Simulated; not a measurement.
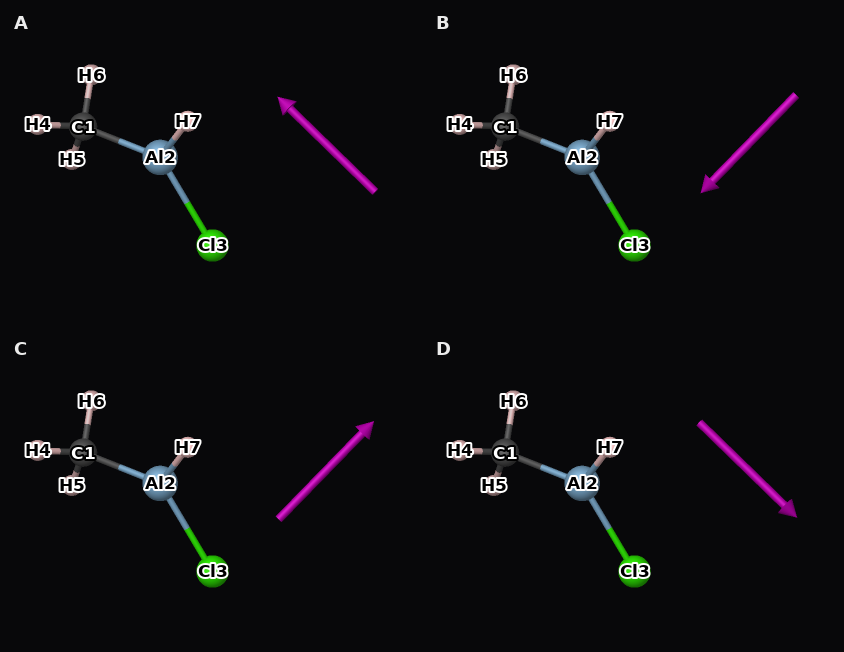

The same molecule four times, each with an arrow. Computed geometry: PBE-D4/def2-SVP optimisation. No frequency run is at hand to confirm it as a minimum. Level of theory: RKS PBE-D4/def2-SVP.

**Which arrow points along the dipole moment, from the negative to the positive end?**

A. The dipole moment is 1.78 D; it points from the side of Cl3 to the side of H4, H6 (the outermost atoms at the two ends).

The run behind this (7 atoms in its input) needed 4 s of wall time on 2 threads (processor not recorded). The program was a development build.
